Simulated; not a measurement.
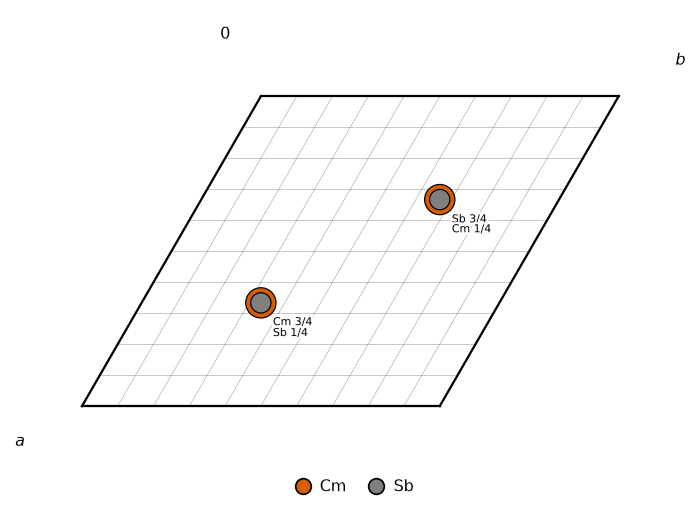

Plan of a unit cell projected along c (a down the page, b across); the numbers are heights as fractions of c, and atoms on the cell's edges are repeated. The grid marks tenths of a and b. Source: the geometry relaxed at fixed volume with DFT PBEsol, scalar-relativistic, plane waves, PAW; the starting structure was generated, so it need not be a known form of this composition. The drawing is computed from the coordinates (standard cell, symmetry found to 0.002 Å).

a = 5.334 Å, b = 5.334 Å, c = 6.180 Å, α = 90.00°, β = 90.00°, γ = 120.00°.

What does the cell contain?

2 Cm, 2 Sb: CmSb, Z = 2.

Which space group?

P6₃/mmc (No. 194), primitive hexagonal.

Give the fractional coordinates of all atoms, to two places.

```
atom     x     y     z
  Cm  0.67  0.33  0.75
  Cm  0.33  0.67  0.25
  Sb  0.67  0.33  0.25
  Sb  0.33  0.67  0.75
```

Run time: the PBEsol fixed-volume relaxation behind this (4 atoms in its input) needed 35 s on 4 threads (processor not recorded). The program was a development build.
